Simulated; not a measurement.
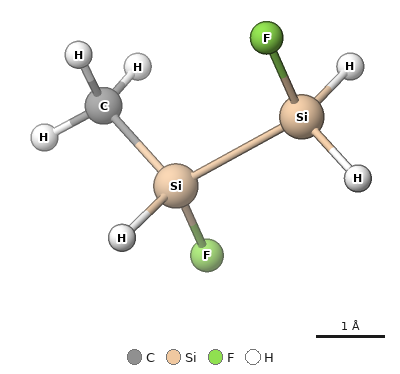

This is the input geometry for a relaxation of CH6F2Si2 (coarse preliminary run). Style: ball-and-stick. Shown at a tilt.

The start comes from a force field.

The calculation used RKS PBE-D4/def2-SVP.

Input
```yaml
crystal:
  periodic: [false, false, false]
  atoms:
    - {symbol: C, position_ang: [-1.101500, -0.864600, 0.934000]}
    - {symbol: Si, position_ang: [0.484600, 0.008900, 0.718300]}
    - {symbol: F, position_ang: [1.598900, -1.060800, 1.055000]}
    - {symbol: Si, position_ang: [0.775900, 0.778400, -1.461100]}
    - {symbol: F, position_ang: [-0.486000, 1.780100, -1.829700]}
    - {symbol: H, position_ang: [-1.253100, -1.656500, 0.242300]}
    - {symbol: H, position_ang: [-1.246300, -1.191800, 1.947200]}
    - {symbol: H, position_ang: [-1.937500, -0.113100, 0.714900]}
    - {symbol: H, position_ang: [0.609400, 1.154400, 1.730000]}
    - {symbol: H, position_ang: [1.998700, 1.476300, -1.634700]}
    - {symbol: H, position_ang: [0.622200, -0.368300, -2.395800]}
basis:
  gaussian: {orbitals: def2-SVP}
hamiltonian: {xc: pbe, dispersion: d4}
relax: {f_tol: 0.03, max_steps: 200}
```

### What does the optimiser find from here?

After 3 accepted moves (5 points after the start) the energy has fallen by 0.327 eV. Largest force component: 2.2 eV/Å at the start, 0.022 eV/Å at the end. The line search rejected the trial steps at points 2, 4 of the run, counted from 0. The largest moves after the best rigid fit, 0.11 Å, are those of F3 and H11. By element the largest moves are F 0.11 Å, H 0.11 Å, C 0.08 Å, Si 0.02 Å. Among the contacts that change: Si4–H10 1.419 → 1.505 Å, Si2–F3 1.581 → 1.652 Å, C1–Si2 1.824 → 1.876 Å, C1–H6 1.062 → 1.109 Å. Bond angles that change, for instance: C1–Si2–F3 105.3° → 109.9°, H10–Si4–H11 113.0° → 108.7°, F5–Si4–H11 104.4° → 108.0°.

Step by step:

```
step  E − E(0), eV  largest force component, eV/Å      note
   0        0.0000                         2.2300          
   1       -0.2696                         1.0470          
   2       -0.2431                         0.8719  rejected
   3       -0.3141                         0.2519          
   4       -0.3052                         0.3298  rejected
   5       -0.3267                         0.0222
```

The structure at the end:

```xyz
11

C    -1.1772   -0.8366    0.9544
Si    0.4855    0.0045    0.7411
F     1.7027   -1.0745    1.0285
Si    0.7593    0.7697   -1.4733
F    -0.5067    1.7839   -1.7850
H    -1.2673   -1.7153    0.2841
H    -1.3316   -1.1727    1.9999
H    -1.9864   -0.1215    0.6957
H     0.6430    1.1365    1.7220
H     2.0398    1.5317   -1.6825
H     0.7043   -0.3628   -2.4646
```

The end point in the same view:

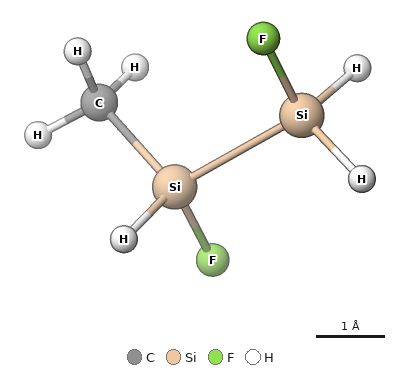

Run time: a run of the calculation behind this (11 atoms in its input) took 7.5 s on 4 threads of Arm Neoverse V1. Command: `dft run in.yaml --threads 4 --pin off --events-out ev --progress --plain --max-ram 10444MiB`. The host was shared with other jobs. The program was a development build.
